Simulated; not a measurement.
# F2H4MoO4: what the fields show

Input

```
crystal:
  periodic: [false, false, false]
  atoms:
    - {symbol: O, position_ang: [-1.048877, -1.377770, 0.790764]}
    - {symbol: Mo, position_ang: [0.018863, -0.005760, 0.024694]}
    - {symbol: O, position_ang: [1.248901, 1.330790, -0.534924]}
    - {symbol: O, position_ang: [-0.305511, -0.954795, -1.518368]}
    - {symbol: O, position_ang: [-1.200258, 1.329316, -0.318814]}
    - {symbol: F, position_ang: [1.631844, -0.919293, 0.309568]}
    - {symbol: F, position_ang: [0.129164, 0.476706, 1.833950]}
    - {symbol: H, position_ang: [-1.084589, -1.387245, 1.753301]}
    - {symbol: H, position_ang: [2.179273, 1.118786, -0.403541]}
    - {symbol: H, position_ang: [-0.599167, -1.871166, -1.538233]}
    - {symbol: H, position_ang: [-0.969654, 2.260442, -0.398386]}
basis:
  gaussian: {orbitals: def2-TZVPP}
hamiltonian: {xc: pbe0, dispersion: d4}
output: {orbitals: {seedname: orbitals}}
```

Launched as:

```sh
dft run in.yaml --threads 8 --pin off --events-out ev --progress --plain --max-ram 20889MiB
```

Geometry: PBE0-D4/def2-TZVP; core potentials replace the inner electrons of Mo.

Method: RKS PBE0-D4/def2-TZVPP.

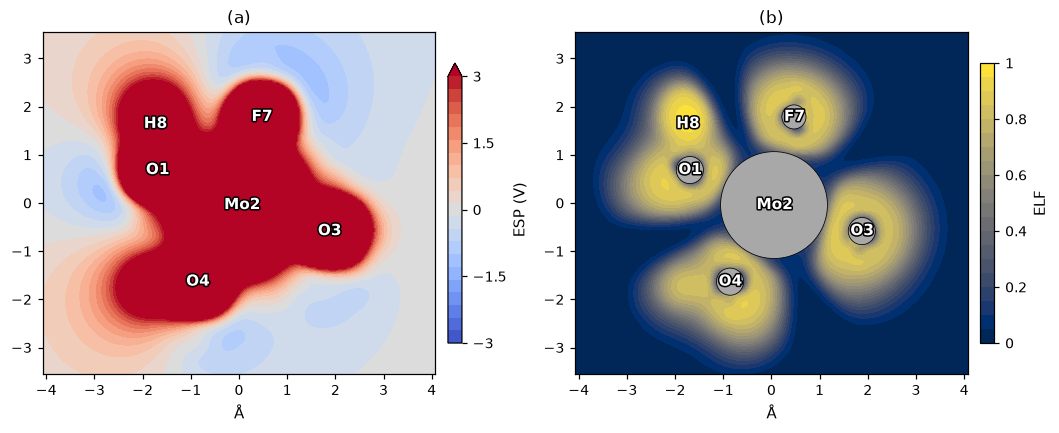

Figure 1. (a) electrostatic potential; (b) ELF on the plane of atoms O3, Mo2 and F7. Grey discs cover the atomic cores in the ELF map.

Question: What do the fields say about this system?

Answer: Atoms in the plane: O, Mo, F and H. Mo–O (1.84 Å): the ELF peaks at about 0.85 in the valence shell of O, 0.5 Å from its nucleus, and drops to about 0.30 between the two atoms. Mo–F (1.88 Å): the ELF peaks at about 0.80 in the valence shell of F, 0.5 Å from its nucleus, and drops to about 0.25 between the two atoms. O–H (0.96 Å): the ELF climbs to about 1 towards the hydrogen, as it does in any bond to H: a covalent bond by its length. Mo–O (1.90 Å): the ELF peaks at about 0.85 in the valence shell of O, 0.5 Å from its nucleus, and drops to about 0.25 between the two atoms. In this plane, outside the dense part of the molecule, the potential is most negative (−1.1 V) near F7.

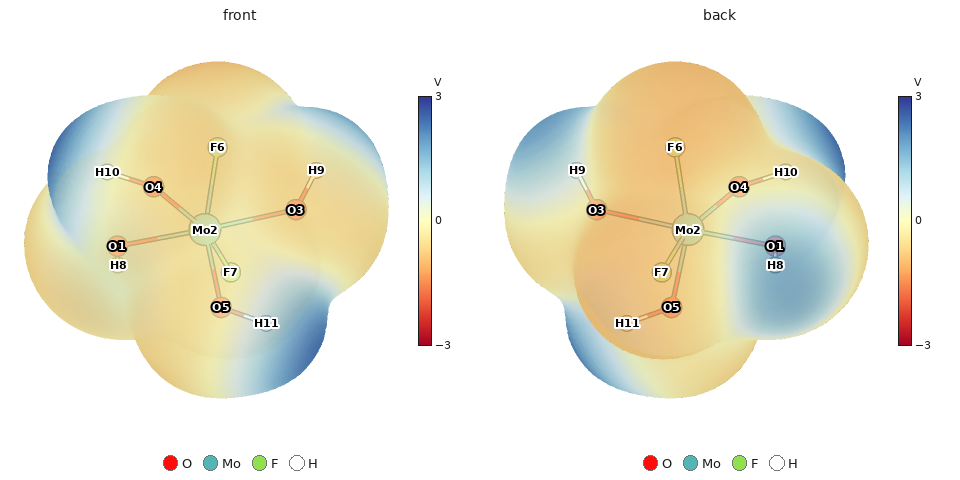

Figure 2. The electrostatic potential painted on the density surface at 0.001 e/bohr³, seen from the front and from behind; red is negative and blue positive.

Question: Where is the surface potential most negative and most positive?

Answer: The most negative region (about −1.0 V, or −23 kcal/mol for a unit charge) lies over F6 and F7, the most positive (about +2.4 V, or +55 kcal/mol for a unit charge) over H10 and H11.

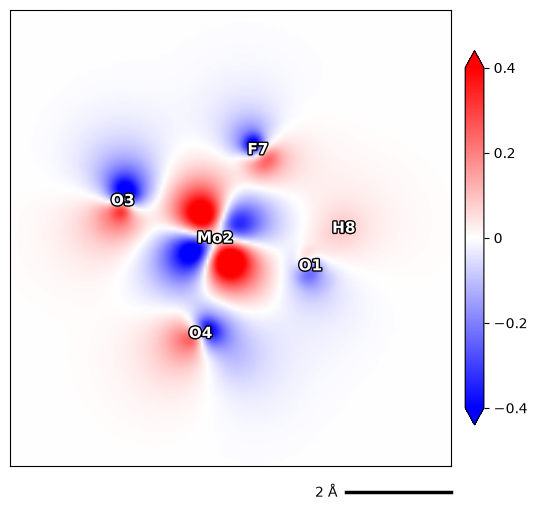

Figure 3. One frontier orbital on the plane of atoms O1, Mo2 and F7 (values in Å⁻³ᐟ²; the overall sign is arbitrary).

Question: Which orbital is it: HOMO or LUMO?

Answer: The LUMO, at −3.53 eV. Its weight (Hirshfeld) is mainly on Mo2 (about 60 %), O1 (about 5 %), O3 (about 5 %), O4 (about 5 %) and O5 (about 5 %).

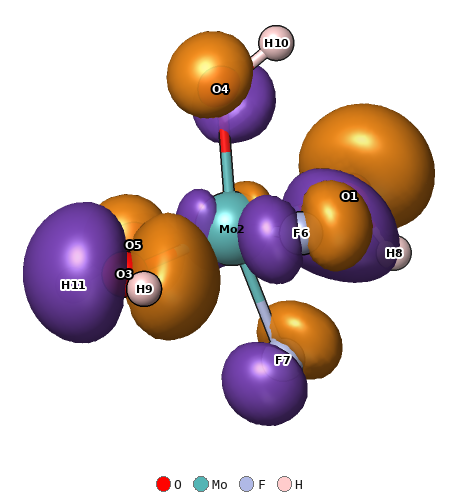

Figure 4. The HOMO at ±0.1 Å⁻³ᐟ² (orange and purple are the two phases), seen at an oblique angle.

Question: Describe this orbital and give its energy.

Answer: Its weight (Hirshfeld) is mainly on O1 (about 30 %), O3 (about 30 %), F7 (about 10 %) and F6 (about 10 %); largely a combination of lone pairs on O1, O3, F7 and F6. Its energy is −9.47 eV.

Time and hardware: a run of the PBE0-D4/def2-TZVPP single point behind this (11 atoms in its input) took 4.8 s on 8 threads of AMD EPYC. The host was shared with other jobs. The program was a development build.
